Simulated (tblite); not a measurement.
## Run report: C2H9F5N2Si3, geometry relaxation (part 1 of 2)

The run: geometry relaxation of C2H9F5N2Si3. Method and program: GFN2-xTB geometry optimisation, gas phase (tblite 0.8.0).

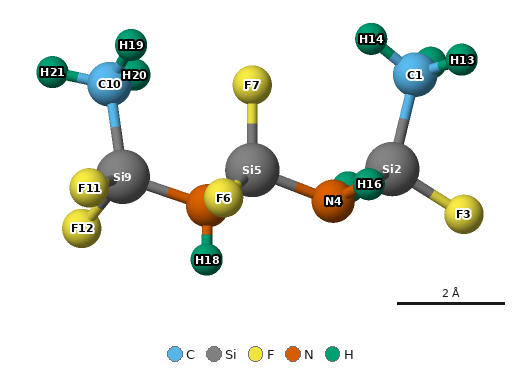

The starting structure (ball-and-stick view, seen at a tilt; atoms are numbered from 1 in the order of the input). Bond lengths as drawn: C–H 1.09 to 1.11 Å, C–Si 1.84 Å, F–Si 1.59 to 1.61 Å, H–N 1.02 Å, H–Si 1.46 Å and N–Si 1.65 to 1.69 Å.

Input:
```
{"job": {"xc": "GFN2-xTB", "basis": "xTB", "kind": "relax"}, "charge": 0, "multiplicity": 1}
C     -3.182300     0.821100     0.436600
Si    -2.635700    -0.923700     0.272000
F     -3.524800    -1.789400     1.296200
N     -1.046400    -1.196800     0.769500
Si     0.024000    -0.581800    -0.321400
F     -0.092600    -1.344400    -1.714800
F     -0.184600     0.992300    -0.461700
N      1.463300    -0.907800     0.447900
Si     2.737500    -0.270000    -0.437400
C      2.933100     1.554800    -0.332300
F      2.623900    -0.729400    -1.965200
F      4.041200    -0.946500     0.187800
H     -4.276900     0.900900     0.292000
H     -2.707600     1.476300    -0.300700
H     -2.976900     1.233300     1.434700
H     -2.856100    -1.452700    -1.070400
H     -0.878900    -0.767600     1.679300
H      1.562400    -1.924500     0.438500
H      2.130000     2.096200    -0.838600
H      2.965400     1.900400     0.708800
H      3.873000     1.876100    -0.799600
```

The first line tells a small driver script what to run in tblite; the rest is the geometry in Å.

Launch command:
```bash
OMP_NUM_THREADS=1 python <driver script> task.json out
```

Log:
```
step      E/eV     max force
  0   -1195.93061    2.110
  1   -1196.11290    0.903
  2   -1196.19900    0.650
  3   -1196.33293    0.639
  4   -1196.42714    0.754
  5   -1196.52809    0.736
  6   -1196.62005    0.572
  7   -1196.68469    0.495
  8   -1196.72384    0.505
  9   -1196.76288    0.480
 10   -1196.78961    0.317
 11   -1196.80745    0.270
 12   -1196.82072    0.205
 13   -1196.83079    0.281
 14   -1196.84057    0.249
 15   -1196.85097    0.230
 16   -1196.86138    0.246
 17   -1196.87014    0.184
 18   -1196.87558    0.180
 19   -1196.87886    0.128
 20   -1196.88273    0.130
 21   -1196.88818    0.134
 22   -1196.89313    0.170
 23   -1196.89669    0.155
 24   -1196.90083    0.144
 25   -1196.90588    0.158
 26   -1196.91187    0.181
 27   -1196.91675    0.126
 28   -1196.91953    0.112
 29   -1196.92165    0.136
 30   -1196.92446    0.131
 31   -1196.92767    0.132
 32   -1196.93072    0.118
 33   -1196.93334    0.198
 34   -1196.93582    0.118
 35   -1196.93817    0.153
 36   -1196.94073    0.121
 37   -1196.94346    0.121
 38   -1196.94648    0.141
 39   -1196.94921    0.122
 40   -1196.95105    0.080
 41   -1196.95205    0.144
 42   -1196.95313    0.112
 43   -1196.95463    0.129
 44   -1196.95690    0.095
 45   -1196.95809    0.072
 46   -1196.95915    0.070
 47   -1196.96021    0.093
 48   -1196.96134    0.072
 49   -1196.96206    0.060
 50   -1196.96242    0.081
 51   -1196.96279    0.062
 52   -1196.96319    0.075
 53   -1196.96393    0.071
 54   -1196.96421    0.046
 55   -1196.96442    0.034
 56   -1196.96442    0.034
 57   -1196.96449    0.022
 58   -1196.96477    0.041
 59   -1196.96491    0.052
 60   -1196.96512    0.045
 61   -1196.96526    0.033
 62   -1196.96543    0.033
 63   -1196.96561    0.044
 64   -1196.96584    0.056
 65   -1196.96605    0.045
 66   -1196.96624    0.034
 67   -1196.96644    0.033
 68   -1196.96666    0.035
 69   -1196.96687    0.030
 70   -1196.96701    0.025
 71   -1196.96712    0.021
 72   -1196.96722    0.025
 73   -1196.96733    0.029
 74   -1196.96746    0.031
 75   -1196.96760    0.025
 76   -1196.96773    0.023
 77   -1196.96783    0.023
 78   -1196.96792    0.025
 79   -1196.96800    0.025
 80   -1196.96810    0.024
 81   -1196.96823    0.029
 82   -1196.96836    0.025
 83   -1196.96845    0.023
 84   -1196.96853    0.025
 85   -1196.96861    0.026
 86   -1196.96871    0.027
 87   -1196.96881    0.022
 88   -1196.96889    0.016
 89   -1196.96894    0.014
 90   -1196.96898    0.018
 91   -1196.96905    0.018
 92   -1196.96912    0.021
 93   -1196.96921    0.021
 94   -1196.96930    0.022
 95   -1196.96941    0.026
 96   -1196.96954    0.029
 97   -1196.96970    0.039
 98   -1196.96989    0.036
 99   -1196.97008    0.027
100   -1196.97024    0.029
101   -1196.97039    0.028
102   -1196.97053    0.027
103   -1196.97069    0.025
104   -1196.97085    0.025
105   -1196.97098    0.023
106   -1196.97106    0.019
107   -1196.97112    0.019
108   -1196.97119    0.021
109   -1196.97127    0.023
110   -1196.97135    0.028
111   -1196.97141    0.018
112   -1196.97147    0.018
113   -1196.97153    0.023
114   -1196.97161    0.025
115   -1196.97169    0.021
116   -1196.97175    0.017
117   -1196.97179    0.014
118   -1196.97183    0.014
119   -1196.97186    0.013
120   -1196.97188    0.010
121   -1196.97192    0.010
122   -1196.97195    0.012
123   -1196.97196    0.009
124   -1196.97198    0.010
125   -1196.97200    0.012
126   -1196.97202    0.011
127   -1196.97205    0.013
128   -1196.97208    0.012
129   -1196.97210    0.012
130   -1196.97213    0.015
131   -1196.97218    0.021
132   -1196.97226    0.023
133   -1196.97233    0.021
134   -1196.97237    0.021
135   -1196.97242    0.022
136   -1196.97249    0.021
137   -1196.97262    0.031
138   -1196.97281    0.034
139   -1196.97297    0.029
140   -1196.97307    0.023
141   -1196.97315    0.020
142   -1196.97325    0.021
143   -1196.97338    0.019
144   -1196.97352    0.020
145   -1196.97365    0.024
146   -1196.97376    0.030
147   -1196.97390    0.029
148   -1196.97404    0.020
149   -1196.97416    0.020
150   -1196.97425    0.020
151   -1196.97431    0.034
152   -1196.97441    0.021
153   -1196.97449    0.020
154   -1196.97460    0.021
155   -1196.97469    0.025
156   -1196.97482    0.023
157   -1196.97496    0.019
158   -1196.97512    0.018
159   -1196.97524    0.021
160   -1196.97530    0.015
161   -1196.97533    0.026
162   -1196.97540    0.014
163   -1196.97545    0.014
164   -1196.97549    0.012
165   -1196.97552    0.014
166   -1196.97555    0.014
167   -1196.97558    0.008
168   -1196.97559    0.009
169   -1196.97561    0.010
170   -1196.97562    0.010
171   -1196.97564    0.009
172   -1196.97566    0.009
173   -1196.97567    0.009
174   -1196.97568    0.008
175   -1196.97569    0.006
176   -1196.97570    0.006
177   -1196.97572    0.006
178   -1196.97573    0.006
179   -1196.97573    0.005
180   -1196.97574    0.005
181   -1196.97576    0.007
182   -1196.97577    0.008
183   -1196.97579    0.007
184   -1196.97580    0.006
185   -1196.97580    0.005
186   -1196.97581    0.005
187   -1196.97581    0.006
188   -1196.97582    0.006
189   -1196.97583    0.005
190   -1196.97583    0.005
191   -1196.97584    0.006
192   -1196.97585    0.006
193   -1196.97585    0.005
194   -1196.97586    0.005
195   -1196.97587    0.005
196   -1196.97588    0.006
197   -1196.97589    0.008
198   -1196.97590    0.007
199   -1196.97591    0.007
200   -1196.97593    0.007
201   -1196.97594    0.008
202   -1196.97596    0.009
203   -1196.97597    0.009
204   -1196.97599    0.010
205   -1196.97602    0.012
206   -1196.97604    0.013
207   -1196.97608    0.014
208   -1196.97611    0.015
209   -1196.97615    0.013
210   -1196.97619    0.012
211   -1196.97622    0.014
212   -1196.97625    0.018
213   -1196.97631    0.017
214   -1196.97636    0.014
215   -1196.97640    0.010
216   -1196.97641    0.012
217   -1196.97643    0.013
218   -1196.97644    0.008
219   -1196.97645    0.007
220   -1196.97646    0.008
221   -1196.97647    0.008
222   -1196.97648    0.007
223   -1196.97649    0.005
224   -1196.97649    0.005
225   -1196.97650    0.005
226   -1196.97650    0.004
```

Trajectory as extended XYZ (Å, eV, eV/Å), 12 frames, from step=0 to step=226:
```
21
Properties=species:S:1:pos:R:3:forces:R:3 step=0 energy=-1195.93061
C    -3.1823    0.8211    0.4366   -0.8970   1.4920   0.1160
Si   -2.6357   -0.9237    0.2720   -1.5400  -0.9820  -0.7240
F    -3.5248   -1.7894    1.2962   -0.0790  -0.1780   0.1070
N    -1.0464   -1.1968    0.7695   -0.8030  -0.3510   1.9190
Si    0.0240   -0.5818   -0.3214   -0.0560   0.5420  -1.3030
F    -0.0926   -1.3444   -1.7148   -0.2610   0.3810  -0.1180
F    -0.1846    0.9923   -0.4617    0.1390   0.2000  -0.5280
N     1.4633   -0.9078    0.4479    1.0040  -1.3320   0.4900
Si    2.7375   -0.2700   -0.4374    1.3420   0.3720  -0.4700
C     2.9331    1.5548   -0.3323    0.2020   1.3170   0.0560
F     2.6239   -0.7294   -1.9652    0.3210  -0.1160  -0.1550
F     4.0412   -0.9465    0.1878    0.2710  -0.3170  -0.1110
H    -4.2769    0.9009    0.2920    0.5920   0.0060   0.0470
H    -2.7076    1.4763   -0.3007   -0.1500  -0.1250   0.2540
H    -2.9769    1.2333    1.4347   -0.0120  -0.1060  -0.3270
H    -2.8561   -1.4527   -1.0704    0.0610  -0.0700   0.2250
H    -0.8789   -0.7676    1.6793   -0.0180  -0.5890  -0.0450
H     1.5624   -1.9245    0.4385    0.0550   0.2320   0.6140
H     2.1300    2.0962   -0.8386    0.1420  -0.1120   0.1610
H     2.9654    1.9004    0.7088   -0.0580  -0.1220  -0.3440
H     3.8730    1.8761   -0.7996   -0.2550  -0.1420   0.1350
21
Properties=species:S:1:pos:R:3:forces:R:3 step=20 energy=-1196.88273
C    -3.3498    0.8889    0.4430   -0.0160   0.0660  -0.0110
Si   -2.8720   -0.9310    0.2896    0.0700  -0.0280   0.0480
F    -3.6825   -1.8355    1.3529    0.0010   0.0360   0.0910
N    -1.2125   -1.1057    0.7811    0.0750  -0.0160  -0.0910
Si    0.0201   -0.6228   -0.2825   -0.0070   0.0480  -0.0650
F    -0.3526   -1.2119   -1.7191    0.0720   0.0150  -0.0340
F    -0.0151    0.9461   -0.6173   -0.0930  -0.0070  -0.0040
N     1.6098   -0.9615    0.2398   -0.0760  -0.0070  -0.0270
Si    2.9860   -0.2589   -0.5170   -0.0340  -0.0620   0.0230
C     3.0251    1.6003   -0.3372    0.0190   0.0790   0.0020
F     3.0858   -0.6813   -2.0566    0.0120  -0.0390  -0.0560
F     4.2486   -1.0332    0.0917    0.0130  -0.0260   0.0700
H    -4.4041    1.0851    0.2916   -0.0940  -0.0760  -0.0440
H    -2.7976    1.4729   -0.2850    0.0200   0.0430  -0.0600
H    -3.0880    1.2796    1.4232    0.0040  -0.0290   0.0640
H    -3.0348   -1.6033   -0.9821   -0.0750   0.0430   0.0010
H    -1.0079   -1.1760    1.7606   -0.0130  -0.0610   0.0570
H     1.7543   -1.8062    0.7614    0.0270  -0.0800   0.0430
H     2.1653    2.0382   -0.8288   -0.0350   0.0550  -0.0590
H     2.9958    1.9153    0.6985    0.0260  -0.0120   0.1020
H     3.9171    2.0178   -0.7870    0.1030   0.0590  -0.0520
21
Properties=species:S:1:pos:R:3:forces:R:3 step=41 energy=-1196.95205
C    -3.4431    0.9054    0.4451    0.0160   0.0160   0.0060
Si   -2.8982   -0.9016    0.3856   -0.0050  -0.0170  -0.0280
F    -3.5501   -1.6761    1.6469    0.0180  -0.0020  -0.0110
N    -1.2029   -1.1623    0.6479    0.0200   0.0220   0.1410
Si    0.0147   -0.6114   -0.4008   -0.0160   0.0170  -0.0120
F    -0.2575   -1.1503   -1.8798   -0.0030   0.0100  -0.0020
F    -0.1241    0.9621   -0.6617    0.0360   0.0270  -0.0220
N     1.5932   -0.9319    0.1693   -0.0090  -0.0340   0.0140
Si    3.0248   -0.2443   -0.4928   -0.0030  -0.0360   0.0010
C     3.1193    1.6208   -0.3357    0.0110  -0.0280  -0.0160
F     3.2507   -0.7349   -2.0006   -0.0070   0.0220   0.0040
F     4.2190   -1.0099    0.2558   -0.0050  -0.0080   0.0350
H    -4.5024    1.0036    0.2243    0.0000  -0.0220   0.0090
H    -2.9020    1.5086   -0.2760    0.0400  -0.0170  -0.0210
H    -3.2738    1.3408    1.4266    0.0110  -0.0070   0.0320
H    -3.2845   -1.6227   -0.8106   -0.0720  -0.0540  -0.0290
H    -0.9381   -1.5553    1.5354   -0.0130   0.0190  -0.0580
H     1.7262   -1.7399    0.7545   -0.0410   0.0250  -0.0340
H     2.2763    2.0976   -0.8261    0.0140  -0.0030   0.0080
H     3.1119    1.9258    0.7069    0.0200   0.0200  -0.0350
H     4.0318    1.9927   -0.7933   -0.0080   0.0490   0.0200
21
Properties=species:S:1:pos:R:3:forces:R:3 step=61 energy=-1196.96526
C    -3.4443    0.8914    0.4441   -0.0040   0.0160  -0.0030
Si   -2.9149   -0.9197    0.3992   -0.0180   0.0120   0.0090
F    -3.5051   -1.6785    1.7005    0.0030  -0.0040  -0.0020
N    -1.2059   -1.0987    0.6426   -0.0150  -0.0070  -0.0020
Si    0.0021   -0.5678   -0.4294   -0.0220   0.0000  -0.0020
F    -0.2787   -1.1115   -1.9065   -0.0040   0.0130  -0.0120
F    -0.1056    1.0045   -0.7023   -0.0060   0.0040   0.0080
N     1.5717   -0.9207    0.1454   -0.0060   0.0090  -0.0020
Si    3.0296   -0.2431   -0.4672    0.0100  -0.0070  -0.0040
C     3.1468    1.6235   -0.3369    0.0010   0.0000   0.0040
F     3.2930   -0.7369   -1.9678    0.0080  -0.0060  -0.0110
F     4.1853   -1.0212    0.3281    0.0000  -0.0020   0.0170
H    -4.5003    1.0046    0.2161    0.0000  -0.0200  -0.0130
H    -2.8854    1.4818   -0.2747    0.0130  -0.0070  -0.0040
H    -3.2786    1.3263    1.4272    0.0270  -0.0180   0.0020
H    -3.3761   -1.6920   -0.7431    0.0080   0.0030   0.0140
H    -0.9288   -1.6272    1.4510    0.0050   0.0080   0.0060
H     1.6754   -1.7348    0.7268    0.0040   0.0080  -0.0080
H     2.3029    2.0986   -0.8270    0.0030   0.0010   0.0050
H     3.1517    1.9477    0.6993   -0.0020   0.0070   0.0010
H     4.0563    1.9909   -0.8043   -0.0040  -0.0070  -0.0040
```

Timing: the GFN2-xTB geometry optimisation behind this (21 atoms in its input) took 2.6 s (wall time) on one thread of Arm Neoverse V1. The host was shared with other jobs.
